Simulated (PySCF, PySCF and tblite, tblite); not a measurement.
# 1-cyanocyclopropanecarboxylic acid (C5H5NO2): a path driven as rotation about a bond, and NMR exchange, part 2 of 2

PySCF and tblite. Atoms count from 0. The steps go on from the part before.

### Step 9. The path in numbers

Job settings and geometry (Å):

```
{"job": {"smiles": "N#CC1(C(=O)O)CC1", "charge": 0, "mult": 1, "motion": "rotation", "what": "ester", "atoms": [3, 5], "drives": [{"terms": [["t", [2, 3, 5, 8], 0.5], ["t", [4, 3, 5, 8], 0.5]], "by": 180, "n": 12}], "study": "path", "level": {"kind": "nmr", "xc": "revPBE", "basis": "pcSseg-1", "solvent": "chloroform"}, "fields": [60, 360, 600], "first": 0, "seed": 153, "kind": "path"}, "charge": 0, "multiplicity": 1}
N     -0.274091     2.565952    -1.172978
C     -0.168986     1.529834    -0.699873
C     -0.075612     0.240127    -0.104603
C      1.289269    -0.362442    -0.028106
O      1.522154    -1.442081     0.446013
O      2.225623     0.434171    -0.546215
C     -1.238556    -0.723958    -0.295927
C     -1.034646    -0.096923     1.029136
H      3.101515     0.020733    -0.483277
H     -0.969311    -1.762622    -0.416896
H     -2.053299    -0.386933    -0.919026
H     -1.704018     0.686885     1.350367
H     -0.624432    -0.702256     1.823656
```

What it wrote:

```text
stationary points (kcal/mol above the start)
  n  kind          group   xTB      DFT    lowest mode
  0  minimum      Cs       0.00     0.00      46.4
  1  saddle       C1      12.94    11.63    -609.1
  2  minimum      Cs       5.02     2.81      50.5

GFN2-xTB energies: T/K, barrier G, reaction G (kcal/mol), k forward, k back (1/s)
 150.00    11.79     4.81   4.13e-05        424
 200.00    11.79     4.82       1.08   1.99e+05
 250.00    11.80     4.82        502   8.26e+06
 298.15    11.81     4.82   2.72e+04   9.34e+07
 350.00    11.83     4.82   5.95e+05   6.11e+08
 400.00    11.86     4.82   5.53e+06   2.38e+09
 500.00    11.93     4.81   1.27e+08   1.61e+10

revPBE/pcSseg-1 + D3(BJ), IEF-PCM chloroform energies: T/K, barrier G, reaction G (kcal/mol), k forward, k back (1/s)
 150.00    10.48     2.60    0.00331       20.5
 200.00    10.49     2.61       28.9   2.05e+04
 250.00    10.49     2.61   6.98e+03   1.34e+06
 298.15    10.51     2.61   2.47e+05   2.03e+07
 350.00    10.53     2.61    3.9e+06   1.67e+08
 400.00    10.55     2.61   2.86e+07   7.63e+08
 500.00    10.62     2.60   4.75e+08    6.5e+09
```

Barriers by level (kcal/mol; entropies in cal/(mol K)). Zero-point and thermal terms come from xTB in every row. ΔG‡ leaves symmetry out; the rate counts equivalent paths (a factor of 2); effective ΔG‡, where given, is the barrier that would give that rate by Eyring's equation alone:

| level | ΔE‡ | with zero-point | ΔH‡ | ΔS‡ | ΔG‡ (298 K) | ΔE of reaction | k at 298 K (1/s) | effective ΔG‡ |
| --- | --- | --- | --- | --- | --- | --- | --- | --- |
| GFN2-xTB | 12.94 | 11.79 | 11.72 | -0.3 | 11.81 | 5.02 | 2.7e+04 | 11.40 |
| revPBE/pcSseg-1 + D3(BJ), IEF-PCM chloroform | 11.63 | 10.49 | 10.42 | -0.3 | 10.51 | 2.81 | 2.5e+05 | 10.10 |

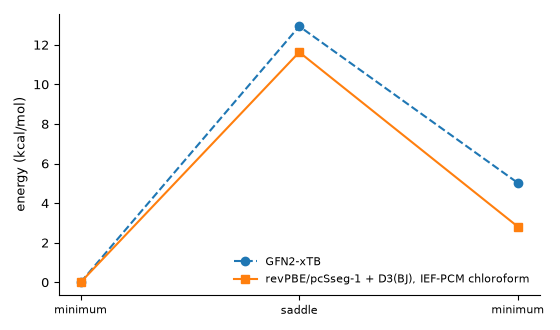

The xTB stationary points, at both levels.

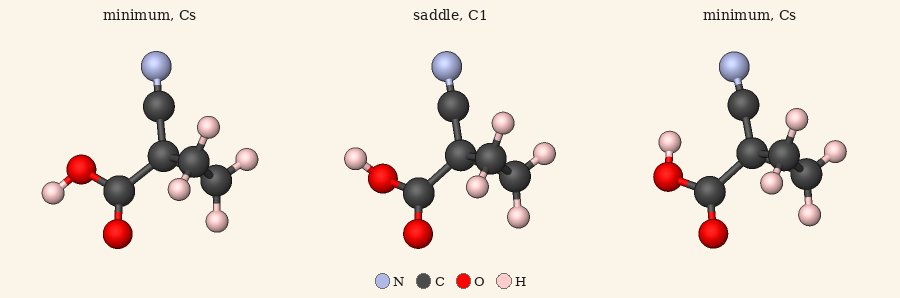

The stationary points in order.

Sites that the driver pairs across this motion, and where their lines would merge (no couplings; faster rotations or exchange between molecules can average them sooner):

| nucleus | sites: shielding (ppm) | proton frequency (MHz) | spread (Hz) | coalescence (K) | lines at 298 K |
| --- | --- | --- | --- | --- | --- |
| $^{1}$H | H8: 24.64; H8 (end): 22.82 | 600 | 1094 | not given | – |
| $^{15}$N | N0: -12.0; N0 (end): -19.9 | 600 | 479 | not given | – |
| $^{13}$C | C3: 12.2; C3 (end): 15.1 | 600 | 437 | not given | – |
| $^{17}$O | O4: -44.4; O4 (end): -39.8 | 600 | 380 | not given | – |
| $^{13}$C | C2: 169.3; C2 (end): 168.0 | 600 | 196 | not given | – |
| $^{13}$C | C1: 61.1; C1 (end): 60.1 | 600 | 160 | not given | – |

A dash: the driver gave no coalescence for this row (it judged the minor form too scarce).

Rows that set an atom against itself at the end compare its shielding in the two forms.

Lines of quadrupolar nuclei are broad, so their coalescence could hardly be seen.

### Step 10. Shieldings, start: PBE0/IGLO-II

Job settings and geometry (Å):

```
{"job": {"kind": "nmr", "xc": "PBE0", "basis": "IGLO-II", "pop": false}, "charge": 0, "multiplicity": 1}
N     -0.274091     2.565952    -1.172978
C     -0.168986     1.529834    -0.699873
C     -0.075612     0.240127    -0.104603
C      1.289269    -0.362442    -0.028106
O      1.522154    -1.442081     0.446013
O      2.225623     0.434171    -0.546215
C     -1.238556    -0.723958    -0.295927
C     -1.034646    -0.096923     1.029136
H      3.101515     0.020733    -0.483277
H     -0.969311    -1.762622    -0.416896
H     -2.053299    -0.386933    -0.919026
H     -1.704018     0.686885     1.350367
H     -0.624432    -0.702256     1.823656
```

What it wrote:

```text
coarse grid: 11768 points
cycle   1  E = -398.1796309222  dE =  1.603e+00  |g| = 1.016e+00  |ddm| = 3.091e+00
cycle   2  E = -397.6053479148  dE =  5.743e-01  |g| = 2.026e+00  |ddm| = 2.299e+00
cycle   3  E = -398.3537845169  dE = -7.484e-01  |g| = 3.268e-01  |ddm| = 1.770e+00
cycle   4  E = -398.3720712623  dE = -1.829e-02  |g| = 1.098e-01  |ddm| = 2.485e-01
cycle   5  E = -398.3740512141  dE = -1.980e-03  |g| = 3.114e-02  |ddm| = 7.131e-02
cycle   6  E = -398.3742189465  dE = -1.677e-04  |g| = 1.356e-02  |ddm| = 2.604e-02
cycle   7  E = -398.3742516349  dE = -3.269e-05  |g| = 3.966e-03  |ddm| = 9.383e-03
cycle   8  E = -398.3742547058  dE = -3.071e-06  |g| = 7.889e-04  |ddm| = 3.130e-03
final grid: 116312 points
cycle   9  E = -398.3683190511  dE = -6.836e-05  |g| = 1.116e-02  |ddm| = 2.462e-02
cycle  10  E = -398.3682836238  dE =  3.543e-05  |g| = 1.772e-02  |ddm| = 1.870e-02
cycle  11  E = -398.3683400993  dE = -5.648e-05  |g| = 2.889e-03  |ddm| = 1.298e-02
cycle  12  E = -398.3683415436  dE = -1.444e-06  |g| = 7.243e-04  |ddm| = 2.099e-03
cycle  13  E = -398.3683416236  dE = -7.997e-08  |g| = 3.065e-04  |ddm| = 5.328e-04
cycle  14  E = -398.3683416417  dE = -1.815e-08  |g| = 1.179e-04  |ddm| = 2.362e-04
cycle  15  E = -398.3683416444  dE = -2.680e-09  |g| = 2.155e-05  |ddm| = 8.027e-05
cycle  16  E = -398.3683416445  dE = -7.992e-11  |g| = 6.573e-06  |ddm| = 1.837e-05
converged SCF energy = -398.3683416445

GIAO shielding tensors (ppm)
atom      isotropic    diamagn.    paramagn.     s11        s22        s33       span
  0 N      -25.328     338.647    -363.975   -200.106   -172.160    296.283    496.389
  1 C       67.373     260.206    -192.833    -46.068    -45.605    293.792    339.860
  2 C      175.408     247.919     -72.510    142.803    151.905    231.517     88.715
  3 C       15.375     248.095    -232.720    -80.957     49.190     77.892    158.850
  4 O      -55.201     400.946    -456.147   -274.224   -194.367    302.986    577.210
  5 O      124.576     388.093    -263.517    -27.744    161.162    240.310    268.055
  6 C      166.108     252.192     -86.084    131.289    176.885    190.151     58.862
  7 C      166.056     252.183     -86.127    131.162    176.881    190.126     58.964
  8 H       25.825      29.376      -3.551     20.322     22.558     34.595     14.273
  9 H       30.583      31.140      -0.557     25.307     27.715     38.726     13.418
 10 H       30.661      30.601       0.060     25.552     27.325     39.106     13.554
 11 H       30.661      30.607       0.055     25.554     27.326     39.104     13.549
 12 H       30.585      31.145      -0.560     25.311     27.721     38.723     13.411
```

It took 19 s on 1 thread of AMD EPYC 7B13, shared host; peak memory 0.84 GiB.

In short: HOMO -8.64 eV, LUMO -0.48 eV; dipole 2.60 D.

### Step 11. Single-point energy, saddle of leg 1: PBE0/IGLO-II

Job settings and geometry (Å):

```
{"job": {"kind": "sp", "xc": "PBE0", "basis": "IGLO-II", "pop": false}, "charge": 0, "multiplicity": 1}
N     -0.065344     2.487134    -1.214190
C     -0.048728     1.473251    -0.683971
C     -0.027402     0.196236    -0.057203
C      1.317928    -0.438863     0.117249
O      1.464581    -1.558649     0.507820
O      2.367495     0.397034    -0.132394
C     -1.207396    -0.737216    -0.297372
C     -1.064755    -0.091278     1.024792
H      2.643705     0.416317    -1.052707
H     -0.959808    -1.784857    -0.384333
H     -1.974521    -0.390114    -0.973466
H     -1.725690     0.720173     1.290752
H     -0.720065    -0.689168     1.855024
```

What it wrote:

```text
coarse grid: 11768 points
cycle   1  E = -398.1444384229  dE =  1.598e+00  |g| = 1.053e+00  |ddm| = 3.073e+00
cycle   2  E = -397.4805031797  dE =  6.639e-01  |g| = 2.157e+00  |ddm| = 2.452e+00
cycle   3  E = -398.3363949185  dE = -8.559e-01  |g| = 3.046e-01  |ddm| = 1.905e+00
cycle   4  E = -398.3518218355  dE = -1.543e-02  |g| = 1.185e-01  |ddm| = 2.669e-01
cycle   5  E = -398.3541119812  dE = -2.290e-03  |g| = 3.763e-02  |ddm| = 8.268e-02
cycle   6  E = -398.3543615380  dE = -2.496e-04  |g| = 1.437e-02  |ddm| = 2.923e-02
cycle   7  E = -398.3543996194  dE = -3.808e-05  |g| = 3.936e-03  |ddm| = 1.035e-02
cycle   8  E = -398.3544025550  dE = -2.936e-06  |g| = 8.445e-04  |ddm| = 3.143e-03
final grid: 116312 points
cycle   9  E = -398.3489271965  dE = -6.629e-05  |g| = 1.181e-02  |ddm| = 2.636e-02
cycle  10  E = -398.3488778212  dE =  4.938e-05  |g| = 2.012e-02  |ddm| = 2.063e-02
cycle  11  E = -398.3489506764  dE = -7.286e-05  |g| = 3.094e-03  |ddm| = 1.445e-02
cycle  12  E = -398.3489523670  dE = -1.691e-06  |g| = 6.887e-04  |ddm| = 2.289e-03
cycle  13  E = -398.3489524289  dE = -6.193e-08  |g| = 3.738e-04  |ddm| = 5.715e-04
cycle  14  E = -398.3489524573  dE = -2.836e-08  |g| = 1.105e-04  |ddm| = 2.722e-04
cycle  15  E = -398.3489524596  dE = -2.314e-09  |g| = 1.906e-05  |ddm| = 8.050e-05
cycle  16  E = -398.3489524596  dE = -6.605e-11  |g| = 6.872e-06  |ddm| = 1.755e-05
converged SCF energy = -398.3489524596
```

It took 10 s on 1 thread of AMD EPYC 7B13, shared host; peak memory 0.66 GiB.

This run: HOMO -8.71 eV, LUMO -1.06 eV; dipole 2.46 D.

### Step 12. Shieldings, end: PBE0/IGLO-II

Job settings and geometry (Å):

```
{"job": {"kind": "nmr", "xc": "PBE0", "basis": "IGLO-II", "pop": false}, "charge": 0, "multiplicity": 1}
N      0.123196     2.416775    -1.288393
C      0.036930     1.409339    -0.748345
C      0.006677     0.156001    -0.084715
C      1.338011    -0.529765     0.116171
O      1.424844    -1.590087     0.664035
O      2.413683     0.111944    -0.351521
C     -1.196659    -0.752235    -0.302475
C     -1.040714    -0.065907     0.998888
H      2.215577     0.961063    -0.775613
H     -0.975274    -1.807916    -0.351766
H     -1.952012    -0.409182    -0.993768
H     -1.684368     0.767802     1.237185
H     -0.712233    -0.648185     1.846763
```

What it wrote:

```text
coarse grid: 11768 points
cycle   1  E = -398.1635250680  dE =  1.617e+00  |g| = 1.045e+00  |ddm| = 3.064e+00
cycle   2  E = -397.4792847595  dE =  6.842e-01  |g| = 2.176e+00  |ddm| = 2.737e+00
cycle   3  E = -398.3528587371  dE = -8.736e-01  |g| = 2.958e-01  |ddm| = 2.138e+00
cycle   4  E = -398.3668554516  dE = -1.400e-02  |g| = 1.239e-01  |ddm| = 2.516e-01
cycle   5  E = -398.3694033173  dE = -2.548e-03  |g| = 2.977e-02  |ddm| = 8.261e-02
cycle   6  E = -398.3695651071  dE = -1.618e-04  |g| = 1.220e-02  |ddm| = 2.583e-02
cycle   7  E = -398.3695901607  dE = -2.505e-05  |g| = 4.833e-03  |ddm| = 9.085e-03
cycle   8  E = -398.3695947292  dE = -4.569e-06  |g| = 8.571e-04  |ddm| = 3.630e-03
final grid: 116312 points
cycle   9  E = -398.3638482013  dE = -6.903e-05  |g| = 1.123e-02  |ddm| = 2.833e-02
cycle  10  E = -398.3638078575  dE =  4.034e-05  |g| = 1.848e-02  |ddm| = 2.003e-02
cycle  11  E = -398.3638694416  dE = -6.158e-05  |g| = 2.851e-03  |ddm| = 1.411e-02
cycle  12  E = -398.3638708799  dE = -1.438e-06  |g| = 7.230e-04  |ddm| = 2.222e-03
cycle  13  E = -398.3638709579  dE = -7.799e-08  |g| = 3.241e-04  |ddm| = 5.528e-04
cycle  14  E = -398.3638709789  dE = -2.101e-08  |g| = 1.106e-04  |ddm| = 2.452e-04
cycle  15  E = -398.3638709812  dE = -2.296e-09  |g| = 2.416e-05  |ddm| = 7.918e-05
cycle  16  E = -398.3638709813  dE = -1.017e-10  |g| = 6.884e-06  |ddm| = 2.059e-05
converged SCF energy = -398.3638709813

GIAO shielding tensors (ppm)
atom      isotropic    diamagn.    paramagn.     s11        s22        s33       span
  0 N      -31.106     339.197    -370.302   -210.441   -169.571    286.695    497.137
  1 C       64.936     262.416    -197.481    -50.361    -48.807    293.976    344.337
  2 C      174.598     251.599     -77.002    144.754    146.325    232.714     87.960
  3 C       20.414     247.879    -227.466    -73.074     55.505     78.811    151.885
  4 O      -60.819     399.977    -460.796   -345.698   -179.813    343.054    688.752
  5 O      124.074     386.715    -262.642    -66.117    213.709    224.629    290.745
  6 C      165.942     252.420     -86.478    131.306    176.922    189.598     58.293
  7 C      165.934     252.405     -86.472    131.297    176.914    189.591     58.294
  8 H       24.042      31.028      -6.986     17.703     26.278     28.145     10.442
  9 H       30.528      31.295      -0.767     25.257     27.651     38.674     13.417
 10 H       30.691      30.908      -0.217     25.602     27.387     39.085     13.484
 11 H       30.693      30.912      -0.218     25.602     27.391     39.088     13.486
 12 H       30.527      31.296      -0.768     25.261     27.649     38.672     13.411
```

Wall time 19 s (1 thread of AMD EPYC 7B13, shared host); peak memory 0.85 GiB.

This run: HOMO -8.66 eV, LUMO -0.52 eV; dipole 2.62 D.

### Step 13. Second level: PBE0/IGLO-II + D3(BJ)

Job settings and geometry (Å):

```
{"job": {"smiles": "N#CC1(C(=O)O)CC1", "charge": 0, "mult": 1, "motion": "rotation", "what": "ester", "atoms": [3, 5], "drives": [{"terms": [["t", [2, 3, 5, 8], 0.5], ["t", [4, 3, 5, 8], 0.5]], "by": 180, "n": 12}], "study": "path", "level": {"kind": "nmr", "xc": "PBE0", "basis": "IGLO-II", "wide": true}, "fields": [60, 360, 600], "first": 0, "seed": 153, "kind": "pathvar"}, "charge": 0, "multiplicity": 1}
N     -0.274091     2.565952    -1.172978
C     -0.168986     1.529834    -0.699873
C     -0.075612     0.240127    -0.104603
C      1.289269    -0.362442    -0.028106
O      1.522154    -1.442081     0.446013
O      2.225623     0.434171    -0.546215
C     -1.238556    -0.723958    -0.295927
C     -1.034646    -0.096923     1.029136
H      3.101515     0.020733    -0.483277
H     -0.969311    -1.762622    -0.416896
H     -2.053299    -0.386933    -0.919026
H     -1.704018     0.686885     1.350367
H     -0.624432    -0.702256     1.823656
```

What it wrote:

```text
stationary points (kcal/mol above the start)
  n  kind          group   xTB      DFT    lowest mode
  0  minimum      Cs       0.00     0.00      46.4
  1  saddle       C1      12.94    12.10    -609.1
  2  minimum      Cs       5.02     2.66      50.5

GFN2-xTB energies: T/K, barrier G, reaction G (kcal/mol), k forward, k back (1/s)
 150.00    11.79     4.81   4.13e-05        424
 200.00    11.79     4.82       1.08   1.99e+05
 250.00    11.80     4.82        502   8.26e+06
 298.15    11.81     4.82   2.72e+04   9.34e+07
 350.00    11.83     4.82   5.95e+05   6.11e+08
 400.00    11.86     4.82   5.53e+06   2.38e+09
 500.00    11.93     4.81   1.27e+08   1.61e+10

revPBE/pcSseg-1 + D3(BJ), IEF-PCM chloroform energies: T/K, barrier G, reaction G (kcal/mol), k forward, k back (1/s)
 150.00    10.48     2.60    0.00331       20.5
 200.00    10.49     2.61       28.9   2.05e+04
 250.00    10.49     2.61   6.98e+03   1.34e+06
 298.15    10.51     2.61   2.47e+05   2.03e+07
 350.00    10.53     2.61    3.9e+06   1.67e+08
 400.00    10.55     2.61   2.86e+07   7.63e+08
 500.00    10.62     2.60   4.75e+08    6.5e+09

PBE0/IGLO-II + D3(BJ) energies: T/K, barrier G, reaction G (kcal/mol), k forward, k back (1/s)
 150.00    10.96     2.46   0.000681       2.58
 200.00    10.96     2.46       8.83   4.33e+03
 250.00    10.97     2.47    2.7e+03   3.87e+05
 298.15    10.98     2.47   1.11e+05   7.17e+06
 350.00    11.00     2.47   1.98e+06   6.87e+07
 400.00    11.02     2.46   1.58e+07   3.51e+08
 500.00    11.09     2.45   2.95e+08   3.49e+09
```

Barriers by level (kcal/mol; entropies in cal/(mol K)). Zero-point and thermal terms come from xTB in every row. ΔG‡ leaves symmetry out; the rate counts equivalent paths (a factor of 2); effective ΔG‡, where given, is the barrier that would give that rate by Eyring's equation alone:

| level | ΔE‡ | with zero-point | ΔH‡ | ΔS‡ | ΔG‡ (298 K) | ΔE of reaction | k at 298 K (1/s) | effective ΔG‡ |
| --- | --- | --- | --- | --- | --- | --- | --- | --- |
| GFN2-xTB | 12.94 | 11.79 | 11.72 | -0.3 | 11.81 | 5.02 | 2.7e+04 | 11.40 |
| revPBE/pcSseg-1 + D3(BJ), IEF-PCM chloroform | 11.63 | 10.49 | 10.42 | -0.3 | 10.51 | 2.81 | 2.5e+05 | 10.10 |
| PBE0/IGLO-II + D3(BJ) | 12.10 | 10.96 | 10.89 | -0.3 | 10.98 | 2.66 | 1.1e+05 | 10.57 |

### Step 14. Results

This closing draws on all 2 parts.

| quantity | value |
| --- | --- |
| barrier (revPBE/pcSseg-1 + D3(BJ), IEF-PCM chloroform) | ΔE‡ 11.6, ΔG‡(298 K) 10.5 kcal/mol |
| barrier (GFN2-xTB) | ΔE‡ 12.9 kcal/mol |
| rate at 298 K | 2.5e+05 s⁻¹ |
| end of the path | 2.8 kcal/mol from the start |

What this shows: The barrier is 11.6 kcal/mol at the DFT level (xTB: 12.9); with thermal terms and the count of paths the DFT value gives a rate of 2.5e+05 s⁻¹ at 298 K. An error of 1.4 kcal/mol changes that rate tenfold. PBE0/IGLO-II + D3(BJ) moves the barrier from 11.6 to 12.1 kcal/mol.
